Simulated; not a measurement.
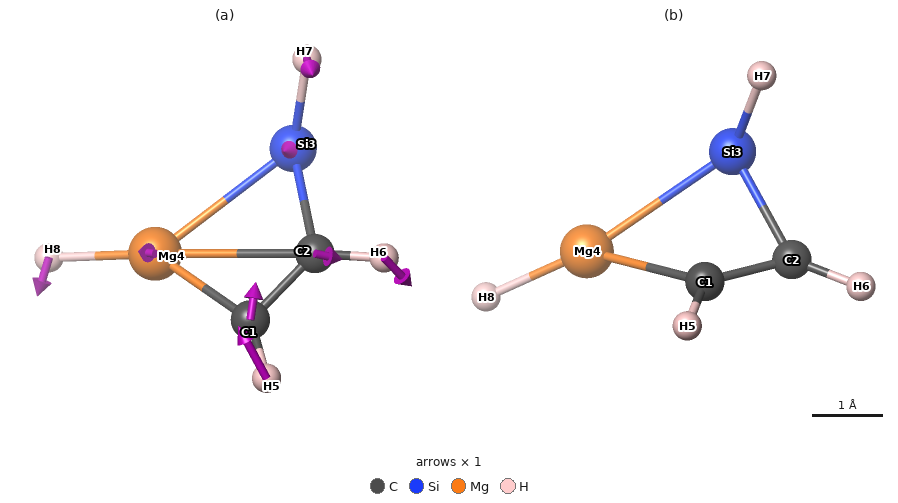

The structure of C$_{2}$H$_{4}$MgSi before (left) and after (right) a relaxation, at one scale. The purple arrows give the displacements, at their true length.

The picture is a ball-and-stick view, seen from a free direction.

It is one of the separated reactants of a reaction.

These are results of RKS PBE-D4/def2-SVP, not measurements.

Input
```yaml
crystal:
  periodic: [false, false, false]
  atoms:
    - {symbol: C, position_ang: [-0.849167, 1.181545, -0.628125]}
    - {symbol: C, position_ang: [0.005304, 0.595766, 0.229973]}
    - {symbol: Si, position_ang: [0.482325, -1.254110, 0.138506]}
    - {symbol: Mg, position_ang: [-1.127466, -0.590161, -1.642110]}
    - {symbol: H, position_ang: [-1.084486, 2.239660, -0.528744]}
    - {symbol: H, position_ang: [0.469765, 1.180781, 1.034675]}
    - {symbol: H, position_ang: [1.960132, -1.406797, -0.022860]}
    - {symbol: H, position_ang: [-2.007561, -1.461149, -2.835933]}
basis:
  gaussian: {orbitals: def2-SVP}
hamiltonian: {xc: pbe, dispersion: d4}
relax: {f_tol: 0.03, max_steps: 250}
```

Launched with:
```bash
dft run in.yaml --threads 2 --pin off --events-out ev --progress --plain --max-ram 4352MiB
```

> Summarise the run.

H5 moves most after the best rigid fit: 0.87 Å. By element the largest moves are H 0.87 Å, C 0.56 Å, Mg 0.38 Å, Si 0.33 Å. Near-neighbour distances that change, for instance: C1–Si3 2.880 → 2.168 Å, C2–Mg4 2.489 → 3.124 Å, C1–Mg4 2.060 → 2.281 Å, Si3–Mg4 2.491 → 2.564 Å. Bond angles that change, for instance: C1–C2–Si3 123.3° → 82.9°, Mg4–C1–H5 148.4° → 116.6°, Si3–Mg4–H8 133.8° → 164.3°. Groups turn about C1–Mg4 by about 30°, Si3–Mg4 by about 20°. After 13 geometry steps the energy has fallen by 1.583 eV. The largest force component goes from 1.9 to 0.023 eV/Å. The run took 45 s on 2 threads of Intel Xeon @ 2.50GHz (shared host).
